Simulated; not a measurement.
# Single-point calculation of ZrSeS

ZrSeS (slab, 6 atoms in the cell), computed with DFT PBE+D3(BJ), scalar-relativistic, plane waves, PAW, PAW set soft_1, no spin polarisation.

Figures and captions count atoms from 1; the log counts them from 0 in places.

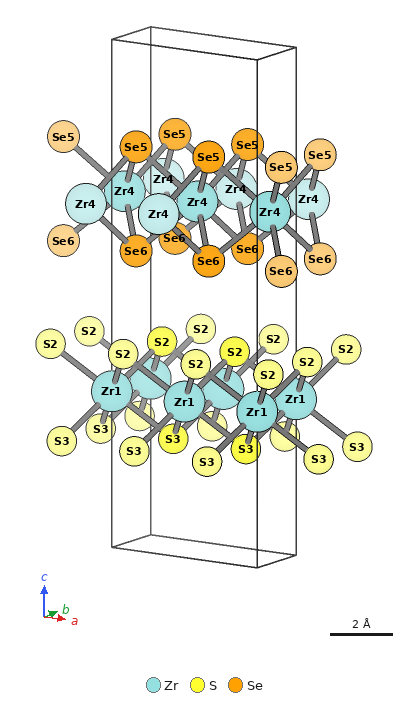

Figure 1. The input geometry (ball-and-stick view of the 2 × 1 repeat of the cell, with the vacuum cut short, seen slightly off an axis; neighbours outside the cell are drawn fainter; atoms are numbered from 1 in the order of the input). An atom can appear more than once, as a periodic image. Near neighbours in the periodic cell (some may lie outside the picture): Zr has 6 S at 2.57 Å; S has 3 Zr at 2.57 Å; Zr has 6 Se at 2.71 Å; Se has 3 Zr at 2.71 Å.

**Input file**
```yaml
crystal:
  lattice:
    - [3.6567777647, 0.0, 0.0]
    - [-1.8283888824, 3.1668624403, 0.0]
    - [0.0, 0.0, 23.8031974048]
  atoms:
    - { symbol: Zr, position: [0.0, 0.0, 0.2503299831] }
    - { symbol: S, position: [0.3333333333, 0.6666666667, 0.3116097338] }
    - { symbol: S, position: [0.6666666667, 0.3333333333, 0.1890502323] }
    - { symbol: Zr, position: [0.0, 0.3333333333, 0.5180082531] }
    - { symbol: Se, position: [0.3333333333, 1.0, 0.5891308284] }
    - { symbol: Se, position: [0.3333333333, 1.0, 0.4468856778] }
basis:
  ecutwfc: 420
kpoints:
  mp_grid: { grid: [9, 9, 1] }
hamiltonian:
  xc: pbe
  pseudopotentials: { kind: paw, paw: { folder: soft_1 } }
  dispersion: d3bj
scf:
  occupations: { method: gaussian, width: 0.05 }
output:
  forces: true
  eigenvalues: true
efield:
  axis: 3
  dipole_correction: true
  ramp_width: 0.04
```

Run as:
```bash
dft run input.yaml --threads 1 --pin off --max-ram 3072MiB --backend cpu --events-out ev --progress --plain --runs-dir out
```

**The program's output**
```
Engine: dft, aarch64-unknown-linux-gnu
Pseudopotentials: kind: paw
Pseudopotential: Zr, paw, valence charge 12, recommended cutoff 420 eV (normal), [file]
Pseudopotential: S, paw, valence charge 6, recommended cutoff 420 eV (normal), [file]
Pseudopotential: Se, paw, valence charge 16, recommended cutoff 420 eV (normal), [file]
Functional definition: PBE
  parameter kappa = 0.804
  parameter beta = 0.06672455060314922
  exchange = pbe_x(kappa = kappa, mu = beta*pi^2/3)
  correlation = pbe_c(beta = beta)
Crystal: 6 atoms, lattice volume = 275.653 Å³
Basis set: ecut = 420 eV, 5323 PW (Γ), exchange–correlation on 50×50×320 points (8 copies of the dense FFT grid, shifted against one another)
Bands: 41, of which v1, the nominal top of the filled ones, is band 34 counted from 1 (33 counted from 0)
Symmetry: 1 space group operations
Space group: P1 (ITA 1), of the structure as read, at distance tolerance 6.5e-5 Å
k-points: 41 of 81 (time reversal used)
Non-local potential: Zr, projectors of the file, l = 0: 3, l = 1: 2, l = 2: 2, l = 3: 1
Non-local potential: S, projectors of the file, l = 0: 2, l = 1: 2, l = 2: 1
Non-local potential: Se, projectors of the file, l = 0: 2, l = 1: 2, l = 2: 3, l = 3: 1
PAW form: soft (Blöchl's): semilocal exchange-correlation on the pseudo side does not see the compensation charge
PAW one-centre angular grid: Zr, 590 points (default); XC on 64 Gauss nodes
PAW one-centre angular grid: S, 110 points (default); XC on 64 Gauss nodes
PAW one-centre angular grid: Se, 590 points (default); XC on 64 Gauss nodes
Initial wavefunctions: pseudopotential atomic-orbital guess
Functional: x = pbe(κ = 0.804, μ = 0.2195149727645171), c = pbe(β = 0.06672455060314922)
SCF iter   1: F=—  HF=-21121.405030 eV  |F-HF|=—  |Δ(HF+E_count)|=         —  Δρ=3.21e-2  dr2=4.48e0  ethr=3.10e-3  p=-0.000 e·Å  D=-5.30e-6 V/Å  ΔV_dip=0.00 eV  dr2_dipole=3.99e-4  V_vac-E_F(+/−)=6.93/6.93 eV  ⟨swp⟩=9.2  Hψ=7884  notcnv=0
efield: sawtooth ramp at fractional position 0.8691 (placed from the atoms, in the widest stretch of the axis that holds none; the zero of the levels goes with the place), width 0.0400; the density the first Hamiltonian is built on has a dipole p = -0.000 e·Å; the dipole correction subtracts the counter field D = -5.30e-6 V/Å, which shifts the + side's vacuum level by +0.00 eV against the − side's; the planar-averaged density in the ramp window peaks in size at 6.6e-6 e/Å³
preconditioner: auto → Resta (q_TF=auto, 2.161 Å⁻¹)  ε∞=3.5  [insulator: Δε(μ)=1.076 eV  Ē_g=7.982 eV  σ=0.050 eV  W_gap=1.00  n_scr=58 (ndim 8)  ℏωp=12.7 eV  f_vac=0.462  D(μ)=0.00/eV (n_scr^D=0)  ε∞_Penn≈3.5  vacuum switching on, ρ_ref=4.6e-3 e/Å³]
SCF iter   2: F=—  HF=-21120.266385 eV  |F-HF|=—  |Δ(HF+E_count)|=    1.14e0  Δρ=1.35e-2  dr2=7.70e-1  ethr=3.10e-3  p=0.004 e·Å  D=2.50e-3 V/Å  ΔV_dip=-0.06 eV  dr2_dipole=3.65e-5  V_vac-E_F(+/−)=6.63/6.69 eV  ⟨swp⟩=3.0  Hψ=3136  notcnv=0  defer=74
SCF iter   3: F=—  HF=-21120.156298 eV  |F-HF|=—  |Δ(HF+E_count)|=   1.10e-1  Δρ=6.96e-3  dr2=1.51e-1  ethr=1.13e-3  p=0.005 e·Å  D=3.01e-3 V/Å  ΔV_dip=-0.07 eV  dr2_dipole=1.25e-5  V_vac-E_F(+/−)=6.17/6.24 eV  ⟨swp⟩=2.2  Hψ=2320  notcnv=0  defer=74
SCF iter   4: F=—  HF=-21120.148896 eV  |F-HF|=—  |Δ(HF+E_count)|=   7.40e-3  Δρ=2.35e-3  dr2=2.93e-2  ethr=2.22e-4  p=0.005 e·Å  D=3.28e-3 V/Å  ΔV_dip=-0.08 eV  dr2_dipole=6.87e-5  V_vac-E_F(+/−)=6.01/6.09 eV  ⟨swp⟩=3.1  Hψ=2627  notcnv=0  defer=74
SCF iter   5: F=—  HF=-21120.149161 eV  |F-HF|=—  |Δ(HF+E_count)|=   2.65e-4  Δρ=9.97e-4  dr2=8.62e-3  ethr=4.31e-5  p=0.002 e·Å  D=1.54e-3 V/Å  ΔV_dip=-0.04 eV  dr2_dipole=2.83e-4  V_vac-E_F(+/−)=5.89/5.93 eV  ⟨swp⟩=2.2  Hψ=2436  notcnv=0  defer=74
SCF iter   6: F=—  HF=-21120.148674 eV  |F-HF|=—  |Δ(HF+E_count)|=   4.87e-4  Δρ=3.15e-4  dr2=7.32e-4  ethr=1.27e-5  p=0.006 e·Å  D=3.93e-3 V/Å  ΔV_dip=-0.09 eV  dr2_dipole=2.18e-4  V_vac-E_F(+/−)=5.85/5.94 eV  ⟨swp⟩=2.2  Hψ=2277  notcnv=0  defer=74
SCF iter   7: F=—  HF=-21120.148829 eV  |F-HF|=—  |Δ(HF+E_count)|=   1.55e-4  Δρ=2.25e-4  dr2=7.56e-4  ethr=1.08e-6  p=0.002 e·Å  D=1.21e-3 V/Å  ΔV_dip=-0.03 eV  dr2_dipole=3.06e-4  V_vac-E_F(+/−)=5.86/5.89 eV  ⟨swp⟩=2.3  Hψ=2270  notcnv=0  defer=74
SCF iter   8: F=—  HF=-21120.148824 eV  |F-HF|=—  |Δ(HF+E_count)|=   5.50e-6  Δρ=6.56e-5  dr2=6.15e-5  ethr=1.08e-6  p=0.004 e·Å  D=2.39e-3 V/Å  ΔV_dip=-0.06 eV  dr2_dipole=2.48e-7  V_vac-E_F(+/−)=5.84/5.89 eV  ⟨swp⟩=2.0  Hψ=2050  notcnv=0  defer=74
SCF iter   9: F=—  HF=-21120.148912 eV  |F-HF|=—  |Δ(HF+E_count)|=   8.85e-5  Δρ=3.28e-5  dr2=9.42e-6  ethr=9.04e-8  p=0.004 e·Å  D=2.56e-3 V/Å  ΔV_dip=-0.06 eV  dr2_dipole=4.20e-7  V_vac-E_F(+/−)=5.84/5.90 eV  ⟨swp⟩=2.2  Hψ=2141  notcnv=0  defer=74
SCF iter  10: F=—  HF=-21120.148912 eV  |F-HF|=—  |Δ(HF+E_count)|=   1.73e-7  Δρ=1.27e-5  dr2=5.82e-7  ethr=1.38e-8  p=0.004 e·Å  D=2.47e-3 V/Å  ΔV_dip=-0.06 eV  dr2_dipole=4.99e-11  V_vac-E_F(+/−)=5.83/5.89 eV  ⟨swp⟩=2.1  Hψ=2177  notcnv=0  defer=74
SCF iter  11: F=-21120.148913 eV  HF=-21120.148913 eV  |F-HF|=2.35e-8  |Δ(HF+E_count)|=   5.40e-7  Δρ=3.05e-6  dr2=6.81e-8  ethr=1.47e-10  p=0.004 e·Å  D=2.47e-3 V/Å  ΔV_dip=-0.06 eV  dr2_dipole=1.53e-9  V_vac-E_F(+/−)=5.83/5.89 eV  ⟨swp⟩=15.1  Hψ=8910  notcnv=0
SCF 1 converged in 11 iterations: F = -21120.148913 eV  dr2 = 6.81e-8
  greatest PAW one-centre occupation: 1.000 electrons in one spin orbital (limit 2), on the Se atom at site 5 (counted from 0), in its partial waves of l = 2
```

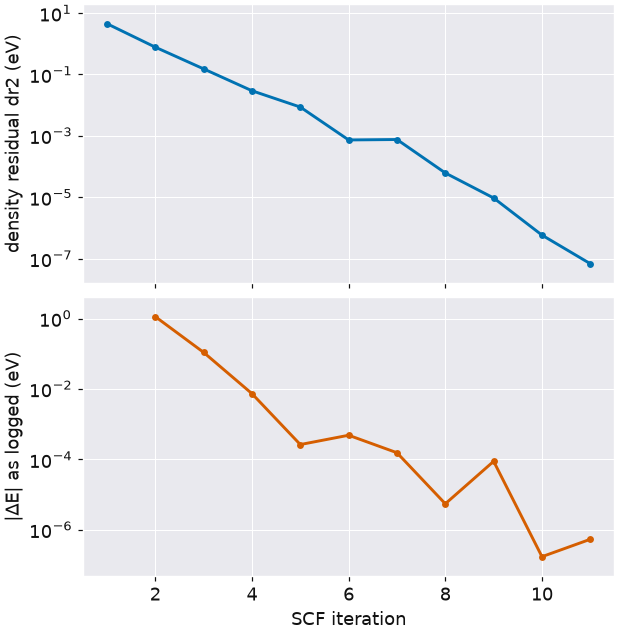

Figure 2. Convergence of the self-consistent field: density residual dr2 and size of the energy change against the SCF iteration. The residual falls almost steadily, with no more than small rises.

```
SCF converged after 11 iterations
Free energy (F): -21120.148913 eV
Harris-Foulkes:  -21120.148913 eV  (|F-HF|=2.35e-8)
Internal energy: -21120.148913 eV  (E = F + TS)
E sigma→0 (E₀):  -21120.148913 eV
Fermi energy:    1.397583 eV
Dipole field:    D = 0.002421 V/Å  (p = 0.003688 e·Å, saw-weighted, corrected)
Work function:   Φ+ = 5.8336 eV   Φ− = 5.8912 eV
Levels:          The Fermi level and band energies are counted from a zero that moves with the ramp; work functions are not
--- Per-component energies (eV) ---
  E_band       = -1519.870207
  E_kinetic    = 1064.978379
  E_local      = -46479.857035  (includes V_loc(G=0)·N_el)
  E_nonlocal   = -493.841378
  E_hartree    = 22842.933722
  E_xc         = -659.208633
  E_vxc        = -713.864208  (∫ρ·V_xc dr)
  E_paw        = -11403.954261  (= ΣΔE_a)
  E_vpaw       = -582.969737  (= ΣTr[D̂ρ^β])
  E_aug_tail   = -0.000792  (compensation charges beyond the density's cutoff)
  E_efield     = 0.000004  (sawtooth field / dipole correction)
  E_vefield    = -0.134947  (∫n·V_field dr)
  E_ewald      = 14010.651978
  E_disp       = -1.850898  (pairwise vdW)
  E_smearing   = -0.000000  (= −TS)
  E_closure    = 0.000000  (closes the sum)
  Σ components = -21120.148913   (vs F -21120.148913, Δ=0.00e0)
--- Forces (eV/Å), atoms counted from 1 ---
  atom   1  Zr    -0.00181551    -0.00207457     0.02277278
  atom   2  S      0.01534387    -0.02959916    -0.05185722
  atom   3  S      0.00527969    -0.00982316     0.05461125
  atom   4  Zr    -0.00785454     0.00737834    -0.06745902
  atom   5  Se     0.00724010    -0.01259917     0.03715326
  atom   6  Se    -0.01819272     0.04671745     0.00481262
  max |Σ_I F_I| component: 3.37e-5 eV/Å
--- Band table (eV; the first three rows and the last of 41) ---
  k-point 0: bands = ["-47.9960", "-47.7119", "-45.3424", "-45.3412", "-45.3275", "-45.3263", "-45.3197", "-45.3053", "-45.3050", "-45.2850", "-45.2846", "-45.2756", "-26.0576", "-25.9041", "-25.9019", "-25.7232", "-25.6687", "-25.6650", "-11.6442", "-11.5274", "-10.6818", "-10.4042", "-3.1617", "-2.6505", "-1.7500", "-1.7495", "-0.2584", "-0.1974", "-0.1887", "0.7054", "0.7077", "0.7745", "0.8475", "0.8723", "2.5468", "2.5475", "2.9387", "3.5267", "4.5926", "4.5939", "4.6944"]
  k-point 1: bands = ["-47.9937", "-47.7099", "-45.3423", "-45.3411", "-45.3275", "-45.3263", "-45.3196", "-45.3052", "-45.3049", "-45.2850", "-45.2846", "-45.2755", "-26.0507", "-25.9342", "-25.9109", "-25.7161", "-25.6984", "-25.6719", "-11.5280", "-11.4096", "-10.6478", "-10.4186", "-3.0081", "-2.5077", "-1.9861", "-1.6773", "-0.6338", "-0.1701", "-0.0940", "0.0819", "0.3448", "0.4886", "0.5264", "1.0200", "2.6132", "2.7460", "2.9472", "3.6553", "4.4633", "4.5625", "4.5980"]
  k-point 2: bands = ["-47.9878", "-47.7048", "-45.3420", "-45.3410", "-45.3273", "-45.3263", "-45.3195", "-45.3050", "-45.3046", "-45.2851", "-45.2845", "-45.2753", "-26.0347", "-26.0129", "-25.9283", "-25.7735", "-25.6978", "-25.6884", "-11.2263", "-11.0998", "-10.5664", "-10.4376", "-2.6700", "-2.3462", "-2.0540", "-1.5357", "-1.4721", "-1.1693", "-0.7250", "0.0281", "0.0768", "0.1638", "0.3129", "0.8940", "2.1831", "2.4215", "3.5821", "3.9770", "4.4373", "4.5402", "4.6656"]
  k-point 40: bands = ["-47.9778", "-47.6961", "-45.3416", "-45.3404", "-45.3275", "-45.3260", "-45.3192", "-45.3046", "-45.3042", "-45.2850", "-45.2844", "-45.2751", "-26.1349", "-26.0023", "-25.9723", "-25.8831", "-25.7324", "-25.6667", "-10.7370", "-10.6123", "-10.3960", "-10.2984", "-2.9820", "-2.6031", "-2.2420", "-1.8340", "-1.7294", "-1.4481", "-1.2264", "-0.6307", "-0.5624", "-0.1964", "0.1043", "0.6122", "1.8425", "2.4712", "3.9546", "4.4886", "4.5522", "4.8443", "5.2940"]
```

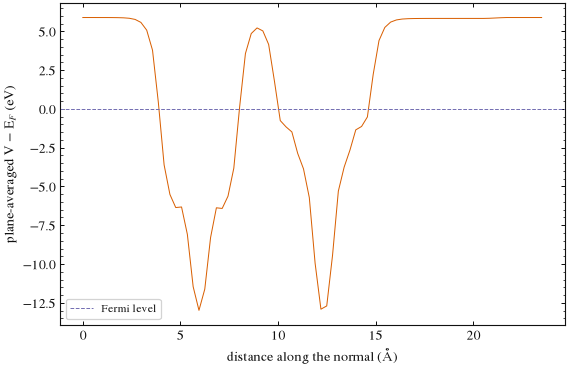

Figure 3. Plane average of the electrostatic potential energy of an electron across the cell, from the Fermi level. The vacuum level lies 5.83 eV above the Fermi level on the upper side and 5.89 eV on the lower.

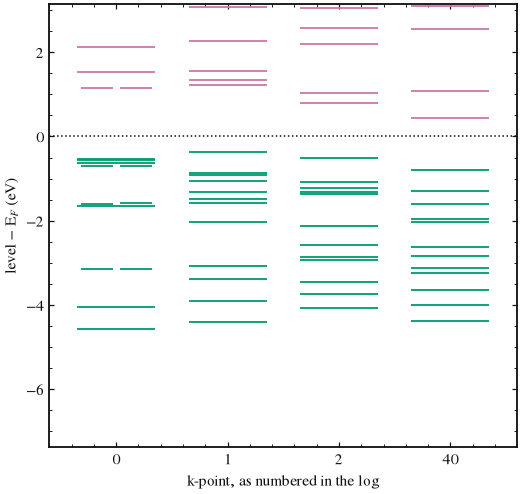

Figure 4. Kohn–Sham levels near the Fermi level (dotted) at the few k-points that the log prints; levels within 0.02 eV of each other stand side by side. Among these points the highest filled and lowest empty levels are 0.82 eV apart; the gap on the full mesh, 0.65 eV, has an edge at a point that isn't printed.

**Key numbers**

- outcome: converged
- electrons treated: 68
- free energy: −21120.1489 eV
- work function, top face: 5.83 eV
- work function, bottom face: 5.89 eV
- Fermi energy: 1.398 eV
- gap on the k-point mesh: 0.65 eV
- work function (upper face): 5.83 eV
- largest force (length of the vector): 0.068 eV/Å
- hardware: 1 thread of Arm Neoverse V2, 24 GiB of memory available, shared host
- wall time: 63 s
- peak memory: 0.62 GiB
